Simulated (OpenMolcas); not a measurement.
## Excited-state calculation of SF4 (part 1 of 4)

SF4, SMILES FS(F)(F)F, computed with CASSCF/ANO-RCC-VDZP, DKH2 (OpenMolcas 26.06).

The geometry comes from this level: PBE0-D4/def2-TZVP.

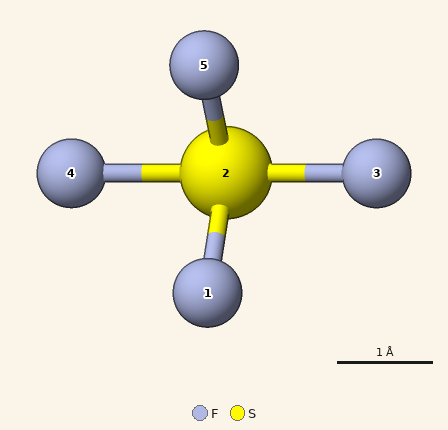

Fig. 1: The structure (ball-and-stick view, seen at a tilt; atoms are numbered from 1 in the order of the input). Bond lengths as drawn: F–S 1.55 to 1.65 Å.

### The input
```
>>> EXPORT MOLCAS_PRINT=2

&GATEWAY
 Coord=coord.xyz
 Basis=ANO-RCC-MB
 Group=NoSym

&SEWARD

&RASSCF
 FileOrb=$CurrDir/step1.ScfOrb
 Spin=1
 Nactel=6 0 0
 Inactive=23
 Ras2=6
 CIRoot=3 3 1
 OrbListing=Nothing
>>> COPY $Project.RunFile RUNFIL1
>>> COPY $Project.RasOrb INPORB

&GATEWAY
 Coord=coord.xyz
 Basis=ANO-RCC-VDZP
 Group=NoSym
 RICD

&SEWARD
>>> COPY $Project.RunFile RUNFIL2

&EXPBAS

&RASSCF
 FileOrb=$Project.ExpOrb
 Spin=1
 Nactel=6 0 0
 Inactive=23
 Ras2=6
 CIRoot=3 3 1
 OrbListing=Nothing
```

### File coord.xyz
```
5

F     -0.561200    -0.228000     1.172800
S      0.064000    -0.357400    -0.243000
F      1.536700    -0.462000     0.491400
F     -1.440100    -0.077300    -0.858200
F      0.400600     1.124600    -0.563100
```

Hardware: 1 thread of Arm Neoverse V1, 24 GiB of memory available, shared host.

Launch command:
```bash
export MOLCAS_MEM=1860
pymolcas step2.inp > step2.log
```

### The program's output
```
--- Start Module: gateway ---

                                              &GATEWAY

                       available to each process: 1.9 GB of memory, 1 thread

++    Symmetry information:
      ---------------------

                    Character Table for C1

                             E
                    a        1  x, y, xy, Rz, z, xz, Ry, yz, Rx, I
--

++    Basis set information:
      ----------------------

      Basis set label: F.ANO-RCC...2S1P.

      Electronic valence basis set:
      ------------------
      Associated Effective Charge   9.000000 au
      Associated Actual Charge      9.000000 au
      Nuclear Model: Point charge

      Shell  nPrim  nBasis  Cartesian Spherical Contaminant
         s      14       2        X
         p       9       1        X

      Basis set label: S.ANO-RCC...3S2P.

      Electronic valence basis set:
      ------------------
      Associated Effective Charge  16.000000 au
      Associated Actual Charge     16.000000 au
      Nuclear Model: Point charge

      Shell  nPrim  nBasis  Cartesian Spherical Contaminant
         s      17       3        X
         p      12       2        X

      Basis set label: F.ANO-RCC...2S1P.

      Electronic valence basis set:
      ------------------
      Associated Effective Charge   9.000000 au
      Associated Actual Charge      9.000000 au
      Nuclear Model: Point charge

      Shell  nPrim  nBasis  Cartesian Spherical Contaminant
         s      14       2        X
         p       9       1        X
--

++    Molecular structure info:
      -------------------------

                    ************************************************
                    **** Cartesian Coordinates / bohr, angstrom ****
                    ************************************************

     Center  Label                x              y              z                     x              y              z
        1      F1              -1.060514      -0.430858       2.216271             -0.561200      -0.228000       1.172800
        2      S2               0.120942      -0.675388      -0.459203              0.064000      -0.357400      -0.243000
        3      F3               2.903942      -0.873053       0.928611              1.536700      -0.462000       0.491400
        4      F4              -2.721395      -0.146076      -1.621763             -1.440100      -0.077300      -0.858200
        5      F5               0.757024       2.125186      -1.064105              0.400600       1.124600      -0.563100

                    ***************************************
                    *    InterNuclear Distances / bohr    *
                    ***************************************

               1 F1            2 S2            3 F3            4 F4            5 F5
    1 F1       0.000000
    2 S2       2.934927        0.000000
    3 F3       4.191720        3.116118        0.000000
    4 F4       4.191674        3.116183        6.219109        0.000000
    5 F5       4.538466        2.934914        4.191612        4.191540        0.000000

                    *******************************************
                    *    InterNuclear Distances / angstrom    *
                    *******************************************

               1 F1            2 S2            3 F3            4 F4            5 F5
    1 F1       0.000000
    2 S2       1.553097        0.000000
    3 F3       2.218163        1.648978        0.000000
    4 F4       2.218138        1.649013        3.291011        0.000000
    5 F5       2.401653        1.553090        2.218106        2.218068        0.000000

                    **************************************
                    *    Valence Bond Angles / degree    *
                    **************************************
                          Atom centers                 Phi
                      1 F1       2 S2       5 F5       101.28
--

            Nuclear Potential Energy            298.71903887 au

--- Stop Module: gateway /rc=_RC_ALL_IS_WELL_ ---

--- Start Module: seward ---

                                              &SEWARD

                       available to each process: 1.9 GB of memory, 1 thread

               SEWARD will generate:
                  Multipole Moment integrals up to order  2
                  Kinetic Energy integrals
                  Nuclear Attraction integrals (point charge)
                  One-Electron Hamiltonian integrals
                  Velocity integrals
                  Relativistic Douglas-Kroll-Hess integrals:
                    - Parametrization         : EXP
                    - DKH order of Hamiltonian: 2
                    - DKH order of Properties : 0
                         - multipole moment operators
                         - electric potential operators
                         - contact operators
                  Orbital angular momentum around (  0.0145  -0.0812  -0.0552 )
                  Velocity quadrupole around (  0.0145  -0.0812  -0.0552 )
                  Atomic mean-field integrals
                  Two-Electron Repulsion integrals

                   Integrals are discarded if absolute value <: 1.00E-14
                   Integral cutoff threshold is set to       <: 1.00E-16

            Nuclear Potential Energy            298.71903887 au

      Basis set specifications :
      Symmetry species         a
      Basis functions           29

--- Stop Module: seward /rc=_RC_ALL_IS_WELL_ ---
--- Module seward spent 1 second ---

--- Start Module: rasscf ---

                                              &RASSCF

                       available to each process: 1.9 GB of memory, 1 thread

      Header of the ONEINT file:
      --------------------------

      OrdInt status: non-squared

      Cartesian coordinates in angstrom:
      -----------------------------------------------------
      No.  Label        X            Y            Z
      -----------------------------------------------------
       1   F1        -0.56120000  -0.22800000   1.17280000
       2   S2         0.06400000  -0.35740000  -0.24300000
       3   F3         1.53670000  -0.46200000   0.49140000
       4   F4        -1.44010000  -0.07730000  -0.85820000
       5   F5         0.40060000   1.12460000  -0.56310000
      -----------------------------------------------------
      Nuclear repulsion energy =  298.71903887

++    Wave function specifications:
      -----------------------------

      Number of closed shell electrons          46
      Number of electrons in active shells       6
      Max number of holes in RAS1 space          0
      Max nr of electrons in RAS3 space          0
      Number of inactive orbitals               23
      Number of active orbitals                  6
      Number of secondary orbitals               0
      Spin quantum number                      0.0
      State symmetry                             1
--

++    Orbital specifications:
      -----------------------

      Symmetry species                           1
                                                 a
      Frozen orbitals                            0
      Inactive orbitals                         23
      Active orbitals                            6
      RAS1 orbitals                              0
      RAS2 orbitals                              6
      RAS3 orbitals                              0
      Secondary orbitals                         0
      Deleted orbitals                           0
      Number of basis functions                 29
--

++    CI expansion specifications:
      ----------------------------

      Number of CSFs                           175
      Number of spin combinations              210
      Number of determinants                   400
      Number of root(s) required                 3
      Root chosen for geometry opt.              3
      CI roots used                              1     2     3
      weights                                0.333 0.333 0.333
      highest root included in the CI            3
      max. size of the explicit Hamiltonian    175
--

++    Optimization specifications:
      ----------------------------

      RASSCF algorithm: Conventional
      Maximum number of macro iterations       200
      Maximum number of SX iterations          100
      Threshold for RASSCF energy            1.000E-08
      Threshold for max MO rotation          1.000E-01
      Threshold for max BLB element          1.000E-04
      Level shift parameter                  5.000E-01
      Make Quasi-Newton update
--

      The MO-coefficients are taken from the file:
      step1.ScfOrb
      Title: SCF orbitals

      Total molecular charge    0.00

      ************************************************************************************************************************
      *                                            Wave function control section                                             *
      ************************************************************************************************************************

                                         RASSCF iterations: Energy and convergence statistics
                                         ----------------------------------------------------

          iter iter root      energy       change     param      element    value   shift minimum  type update hh:mm:ss
 Nr of preliminary CI iterations:   1
        1   1   50    0  -796.01567809    0.00E+00   3.51E-01*  23  29 1 -5.18E-02*  0.08   0.00    SX    NO    0:00:00
        2   1   21    0  -796.03096409   -1.53E-02* -2.25E-01*  23  29 1 -1.81E-02*  0.05   0.00    SX    NO    0:00:00
        3   1   14    0  -796.03519535   -4.23E-03*  1.09E-01*  23  29 1 -9.31E-03*  0.05   0.00    SX    NO    0:00:00
        4   1   11    0  -796.03681831   -1.62E-03*  3.60E-01*  23  29 1 -5.08E-03*  0.04   0.00    SX    NO    0:00:00
        5   1   30    0  -796.05299707   -1.62E-02* -1.44E-01*  21  24 1  1.05E-02*  0.04   1.78    LS   YES    0:00:00
        6   1   43    0  -796.05945992   -6.46E-03* -1.21E-01*  16  29 1  1.22E-02*  0.04   2.50    LS   YES    0:00:00
        7   1   10    0  -796.06315816   -3.70E-03* -1.45E-01*  16  29 1  1.35E-02*  0.04   2.11    QN   YES    0:00:00
        8   1   12    0  -796.06697839   -3.82E-03*  1.58E-01*  16  29 1  9.94E-03*  0.03   1.97    QN   YES    0:00:00
        9   1   10    0  -796.06969707   -2.72E-03* -1.51E-01*  22  29 1  4.66E-03*  0.03   1.68    QN   YES    0:00:00
       10   1   10    0  -796.07149765   -1.80E-03*  1.31E-01*  21  27 1  8.34E-03*  0.02   1.55    QN   YES    0:00:00
       11   1   11    0  -796.07284596   -1.35E-03*  9.52E-02   21  29 1 -1.19E-02*  0.02   1.52    QN   YES    0:00:00
       12   1   11    0  -796.07407731   -1.23E-03* -8.15E-02   21  29 1 -1.22E-02*  0.02   1.69    QN   YES    0:00:00
       13   1   11    0  -796.07519291   -1.12E-03* -3.49E-02   16  29 1 -8.67E-03*  0.02   1.57    QN   YES    0:00:00
       14   1   10    0  -796.07569297   -5.00E-04*  2.75E-02   22  29 1 -3.46E-03*  0.02   1.42    QN   YES    0:00:00
       15   1   10    0  -796.07587467   -1.82E-04*  6.85E-02   21  29 1  2.25E-03*  0.02   2.13    QN   YES    0:00:00
       16   1   10    0  -796.07618794   -3.13E-04* -2.04E-01*  16  29 1  3.42E-03*  0.02   2.12    QN   YES    0:00:00
       17   1   12    0  -796.07638255   -1.95E-04* -6.50E-02   16  29 1  1.09E-02*  0.02   0.64    QN   YES    0:00:00
       18   1   12    0  -796.07685496   -4.72E-04* -2.06E-02   16  29 1  7.48E-03*  0.02   1.36    QN   YES    0:00:00
       19   1   12    0  -796.07739007   -5.35E-04* -1.26E-01*  16  29 1  5.48E-03*  0.02   2.50    QN   YES    0:00:00
       20   1   11    0  -796.07864267   -1.25E-03*  2.62E-02   22  29 1  4.14E-03*  0.02   1.18    QN   YES    0:00:00
       21   1   10    0  -796.07885582   -2.13E-04* -1.76E-02   21  29 1 -2.40E-03*  0.02   1.20    QN   YES    0:00:00
       22   1    9    0  -796.07895464   -9.88E-05* -1.58E-02   18  27 1 -9.45E-04*  0.02   1.65    QN   YES    0:00:00
       23   1    9    0  -796.07900336   -4.87E-05*  8.67E-03   17  27 1 -8.64E-04*  0.02   1.13    QN   YES    0:00:00
       24   1    9    0  -796.07901313   -9.77E-06* -2.69E-03   17  27 1 -4.15E-04*  0.02   1.09    QN   YES    0:00:00
       25   1    8    0  -796.07901626   -3.13E-06* -1.79E-03   18  27 1  1.86E-04*  0.02   1.48    QN   YES    0:00:00
       26   1    7    0  -796.07901722   -9.58E-07* -5.06E-04   18  27 1  1.22E-04*  0.02   1.29    QN   YES    0:00:00
       27   1    7    0  -796.07901740   -1.81E-07* -2.05E-04   18  27 1  4.69E-05   0.02   1.41    LS   YES    0:00:00
       28   1    7    0  -796.07901742   -1.64E-08*  2.03E-04   16  29 1 -3.83E-05   0.02   1.00    QN   YES    0:00:00
       29   1    6    0  -796.07901744   -2.04E-08*  8.60E-05   16  29 1 -1.49E-05   0.02   1.48    QN   YES    0:00:00
       30   1    5    0  -796.07901744   -3.71E-09   2.85E-05   23  26 1 -6.00E-06   0.02   1.17    QN   YES    0:00:00
      Convergence after 30 iterations
       31   1    5    0  -796.07901744   -6.20E-10   2.85E-05   23  26 1 -4.11E-06   0.02   1.17    QN   YES    0:00:00

      ************************************************************************************************************************
                                                      Wave function printout:
                       occupation of active orbitals, and spin coupling of open shells (u,d: Spin up or down)
      ************************************************************************************************************************

      Note: transformation to natural orbitals
      has been made, which may change the order of the CSFs.

      printout of CI-coefficients larger than  0.05 for root  1
      energy=    -796.227767
      conf/sym  111111     Coeff  Weight
             1  222000  -0.95082 0.90405
             2  22ud00  -0.09051 0.00819
             3  22u0d0   0.15333 0.02351
             5  2u2d00   0.06893 0.00475
            10  u2200d   0.06332 0.00401
            16  220002   0.16124 0.02600
            26  u2du0d  -0.05400 0.00292
            27  u2d0ud   0.06761 0.00457
            29  202200   0.12378 0.01532

      printout of CI-coefficients larger than  0.05 for root  2
      energy=    -796.037819
      conf/sym  111111     Coeff  Weight
             2  22ud00  -0.77096 0.59437
             3  22u0d0  -0.55643 0.30961
            17  2ud200  -0.12173 0.01482
            18  2udud0   0.05474 0.00300
            26  u2du0d  -0.17441 0.03042
            27  u2d0ud  -0.12719 0.01618
            47  2uudd0  -0.06484 0.00420
            51  u2ud0d   0.05163 0.00267
            72  20u2d0  -0.07945 0.00631
            94  02ud02   0.07388 0.00546
            95  02u0d2   0.05336 0.00285

      printout of CI-coefficients larger than  0.05 for root  3
      energy=    -795.971466
      conf/sym  111111     Coeff  Weight
             1  222000  -0.15558 0.02421
             2  22ud00   0.53568 0.28696
             3  22u0d0  -0.75140 0.56460
            10  u2200d   0.08203 0.00673
            16  220002   0.15641 0.02446
            17  2ud200   0.15742 0.02478
            26  u2du0d   0.09962 0.00992
            27  u2d0ud  -0.14849 0.02205
            52  u2u0dd   0.06152 0.00378
            72  20u2d0  -0.08858 0.00785
            95  02u0d2   0.06612 0.00437

      Natural orbitals and occupation numbers for root  1
      sym 1:   1.984925   1.966549   1.931575   0.040889   0.006493   0.069570

      Natural orbitals and occupation numbers for root  2
      sym 1:   1.928701   1.959619   1.006861   0.993050   0.040749   0.071020

      Natural orbitals and occupation numbers for root  3
      sym 1:   1.933821   1.952889   1.205999   0.054289   0.735306   0.117695

      ************************************************************************************************************************
      *                                                    Final results                                                     *
      ************************************************************************************************************************

++    Final optimization conditions:
      ------------------------------

      Average CI energy                            -796.07901744
      RASSCF energy for state  3                   -795.97146605
      Super-CI energy                                -0.00000000
      RASSCF energy change                           -0.00000000
      Max change in MO coefficients               3.372E-05
      Max non-diagonal density matrix element     2.847E-05
      Maximum BLB matrix element                 -4.109E-06
      (orbital pair  23,  26 in symmetry   1)
      Norm of electronic gradient            6.923E-02
--

      Final state energy(ies):
      ------------------------
```

Timing: the OpenMolcas run behind this (5 atoms in its input) took 13 s of wall time on one thread of Arm Neoverse V1. The machine was shared with other jobs, which can slow a run.
